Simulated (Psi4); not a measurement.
**A Psi4 job on CH5B2N (SMILES BB1CN1)**

Aim: a single-point energy of CH5B2N.

Program for the calculation: Psi4 1.11.

## (1) The system as given

The species is CH5B2N (9 atoms), typed as a singlet with charge 0. As SMILES, `BB1CN1`. The coordinates come from a PBE0-D4/def2-TZVP relaxation.

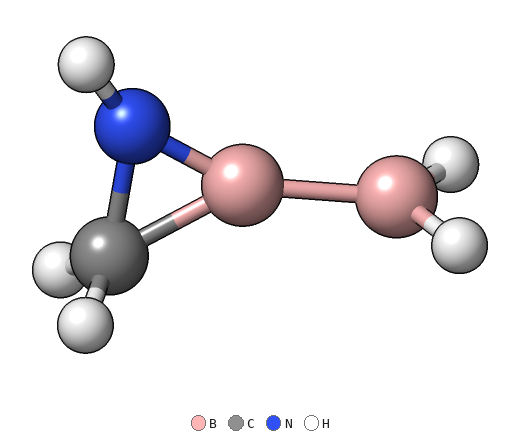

Viewed from a chosen angle; boron pink, carbon grey, nitrogen blue, hydrogen white.

## (2) The input as written

File ch5b2n.py:

```python
import psi4

psi4.set_memory('1600 MB')
psi4.set_num_threads(1)
psi4.core.set_output_file('ch5b2n.out', False)

mol = psi4.geometry("""
B     -0.727500     1.327800    -0.994400
B     -0.166400     0.197400     0.041000
C      0.575300    -1.198500     0.211800
N      0.142600    -0.307600     1.260600
H      0.018000     2.098200    -1.529000
H     -1.879100     1.377000    -1.318200
H      0.039400    -2.141000     0.119200
H      1.640700    -1.259400    -0.010100
H      0.445400    -0.140300     2.202200
symmetry c1
""")

psi4.set_options({
    'basis': 'def2-TZVP',
    'scf_type': 'df',
    'soscf': True,
})

E, wfn = psi4.energy('tpssh', return_wfn=True)
print(f'tpssh energy: {E:.10f} Eh')
for k, v in sorted(psi4.core.scalar_variables().items()):
    print(f'{k:45s} {v:18.10f}')
```

Run with:

```
python ch5b2n.py
```

ch5b2n.out:

```text
=> Loading Basis Set <=

    Name: DEF2-TZVP
    Role: ORBITAL
    Keyword: BASIS

         ---------------------------------------------------------
                                   SCF
                              RKS Reference
                        1 Threads,   1525 MiB Core
         ---------------------------------------------------------

  ==> Geometry <==

    Molecular point group: c1
    Full point group: C1

    Geometry (in Angstrom), charge = 0, multiplicity = 1:

       Center              X                  Y                   Z               Mass
    ------------   -----------------  -----------------  -----------------  -----------------
         B           -0.714791736195     1.364813486461    -1.166985189422    11.009305360000
         B           -0.153691736195     0.234413486461    -0.131585189422    11.009305360000
         C            0.588008263805    -1.161486513539     0.039214810578    12.000000000000
         N            0.155308263805    -0.270586513539     1.088014810578    14.003074004430
         H            0.030708263805     2.135213486461    -1.701585189422     1.007825032230
         H           -1.866391736195     1.414013486461    -1.490785189422     1.007825032230
         H            0.052108263805    -2.103986513539    -0.053385189422     1.007825032230
         H            1.653408263805    -1.222386513539    -0.182685189422     1.007825032230
         H            0.458108263805    -0.103286513539     2.029614810578     1.007825032230

  Running in c1 symmetry.

  Rotational constants: A =      0.75658  B =      0.18634  C =      0.16050 [cm^-1]
  Rotational constants: A =  22681.56943  B =   5586.24727  C =   4811.62191 [MHz]
  Nuclear repulsion =   90.442177182742469

  Charge       = 0
  Multiplicity = 1
  Electrons    = 28
  Nalpha       = 14
  Nbeta        = 14

  ==> Algorithm <==

  SCF Algorithm Type is DF.
  DIIS enabled.
  MOM disabled.
  Fractional occupation disabled.
  Guess Type is SAD.
  Energy threshold   = 1.00e-06
  Density threshold  = 1.00e-06
  Integral threshold = 1.00e-12

  ==> Primary Basis <==

  Basis Set: DEF2-TZVP
    Blend: DEF2-TZVP
    Number of shells: 64
    Number of basis functions: 154
    Number of Cartesian functions: 174
    Spherical Harmonics?: true
    Max angular momentum: 3

  ==> DFT Potential <==

   => LibXC <=

    Version 7.1.2

   => Composite Functional: TPSSH <=

    TPSSh Hyb-GGA Exchange-Correlation Functional

    Deriv               =              1
    GGA                 =           TRUE
    Meta                =           TRUE

    Exchange Hybrid     =           TRUE
    MP2 Hybrid          =          FALSE

   => Exchange Functionals <=

    0.9000   Tao, Perdew, Staroverov & Scuseria

   => Exact (HF) Exchange <=

    0.1000               HF

   => Correlation Functionals <=

    1.0000   Tao, Perdew, Staroverov & Scuseria

   => LibXC Density Thresholds  <==

    XC_HYB_MGGA_XC_TPSSH:  1.00E-15

   => Molecular Quadrature <=

    Radial Scheme          =       TREUTLER
    Pruning Scheme         =           NONE
    Nuclear Scheme         =       TREUTLER

    Blocking Scheme        =         OCTREE
    BS radius alpha        =              1
    Pruning alpha          =              1
    Radial Points          =             75
    Spherical Points       =            302
    Total Points           =         194941
    Total Blocks           =           1515
    Max Points             =            256
    Max Functions          =            151
    Weights Tolerance      =       1.00E-15

   => Loading Basis Set <=

    Name: (DEF2-TZVP AUX)
    Role: JKFIT
    Keyword: DF_BASIS_SCF

  ==> Integral Setup <==

  DFHelper Memory: AOs need 0.075 GiB; user supplied 0.075 GiB.
  SCF_SUBTYPE=INCORE selected. In-core MEM_DF algorithm will be used.
  Using in-core AOs.

  ==> MemDFJK: Density-Fitted J/K Matrices <==

    J tasked:                   Yes
    K tasked:                   Yes
    wK tasked:                   No
    Memory [MiB]:                76
    Algorithm:                 Core
    Schwarz Cutoff:           1E-12
    Mask sparsity (%):       1.0457
    Fitting Condition:        1E-10

   => Auxiliary Basis Set <=

  Basis Set: (DEF2-TZVP AUX)
    Blend: DEF2-UNIVERSAL-JKFIT
    Number of shells: 130
    Number of basis functions: 392
    Number of Cartesian functions: 460
    Spherical Harmonics?: true
    Max angular momentum: 4

  Cached 50.0% of DFT collocation blocks in 0.876 [GiB].

  Minimum eigenvalue in the overlap matrix is 6.7649433460E-05.
  Reciprocal condition number of the overlap matrix is 8.1179630191E-06.
    Using symmetric orthogonalization.

  ==> Pre-Iterations <==

  SCF Guess: Superposition of Atomic Densities via on-the-fly atomic UHF (no occupation information).

   -------------------------
    Irrep   Nso     Nmo
   -------------------------
     A        154     154
   -------------------------
    Total     154     154
   -------------------------

  ==> Iterations <==

                           Total Energy        Delta E     RMS |[F,P]|

   @DF-RKS iter SAD:  -144.86514484076005   -1.44865e+02   0.00000e+00
   @DF-RKS iter   1:  -145.15882354361710   -2.93679e-01   5.97617e-03 DIIS/ADIIS
   @DF-RKS iter   2:  -144.36462885353842    7.94195e-01   9.50738e-03 DIIS/ADIIS
```

Standard output:

```text
Traceback (most recent call last):
  File "ch5b2n.py", line 26, in <module>
    E, wfn = psi4.energy('tpssh', return_wfn=True)
RuntimeError:
Fatal Error: Vx: RKS does not support rotated V builds for MGGA's
```

Run time: 12 s. Hardware: 1 thread of Intel Xeon Platinum 8488C (Sapphire Rapids), shared host; peak memory 1.2 GiB.

## (3) Diagnosis

The program stopped with an error.

The telling line is `Fatal Error: Vx: RKS does not support rotated V builds for MGGA's`. To mend it: soscf at its default in place of yes. The program turns down these settings as typed.
